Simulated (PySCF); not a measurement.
```yaml
atoms:
  - { symbol: C, position_ang: [1.8869, -0.8818, 1.0059] }
  - { symbol: C, position_ang: [0.7736, -0.6528, 0.3243] }
  - { symbol: O, position_ang: [-0.3294, -1.4024, 0.5400] }
  - { symbol: Si, position_ang: [-1.8656, -1.0409, 0.1093] }
  - { symbol: C, position_ang: [-1.7633, 0.8084, -0.1910] }
  - { symbol: C, position_ang: [-0.5691, 1.2963, -0.5041] }
  - { symbol: C, position_ang: [0.6469, 0.4317, -0.7357] }
  - { symbol: O, position_ang: [1.8161, 1.1999, -0.8696] }
  - { symbol: H, position_ang: [2.7827, -0.3196, 0.8237] }
  - { symbol: H, position_ang: [1.9286, -1.6685, 1.7362] }
  - { symbol: H, position_ang: [-2.2048, -1.7760, -1.1093] }
  - { symbol: H, position_ang: [-2.6406, -1.4126, 1.2846] }
  - { symbol: H, position_ang: [-2.5911, 1.4861, -0.0468] }
  - { symbol: H, position_ang: [-0.3860, 2.3568, -0.6363] }
  - { symbol: H, position_ang: [0.5334, -0.0792, -1.7035] }
  - { symbol: H, position_ang: [1.9741, 1.6636, -0.0390] }
```

Geometry: GFN2-xTB.

Method: PBE0/pcSseg-1, SCF density, gas phase, non-relativistic (PySCF 2.14.0).

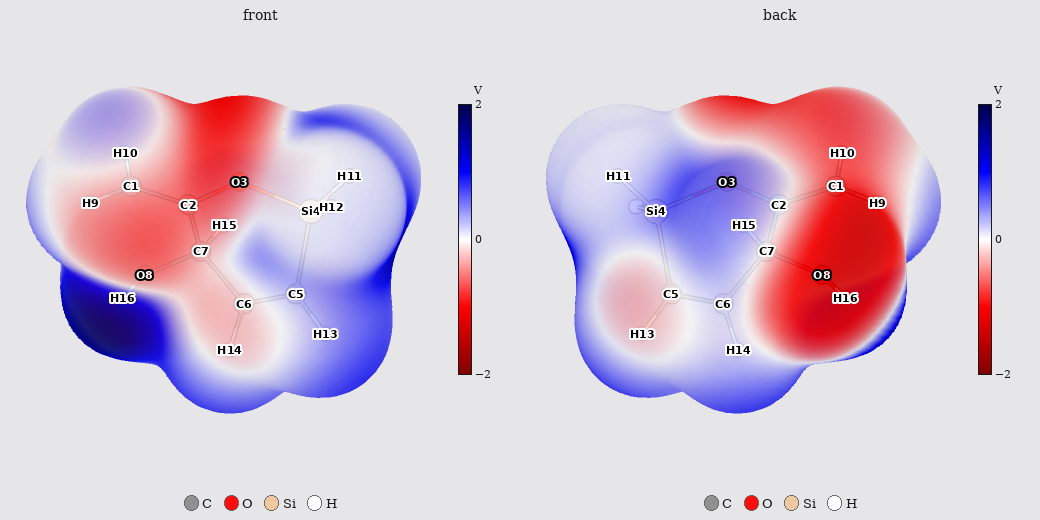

C5H8O2Si (SMILES C=C1O[SiH2]C=C[C@H]1O). The electrostatic potential painted on the density surface at 0.001 e/bohr³, seen from the front and from behind; red is negative and blue positive.

Which sites attract a positive test charge, and which a negative one?

A positive charge is drawn to the negative regions and a negative charge to the positive ones. The most negative region (about −1.3 V) lies over O8, the most positive (about +1.8 V) over H16. O8 is a likely acceptor of a hydrogen bond.

The PBE0/pcSseg-1 NMR shielding run behind this (16 atoms in its input) took 24 s of wall time on one thread of Intel Xeon 6975P-C, with a peak memory of 0.83 GiB. The host was shared with other jobs, which can slow a run.
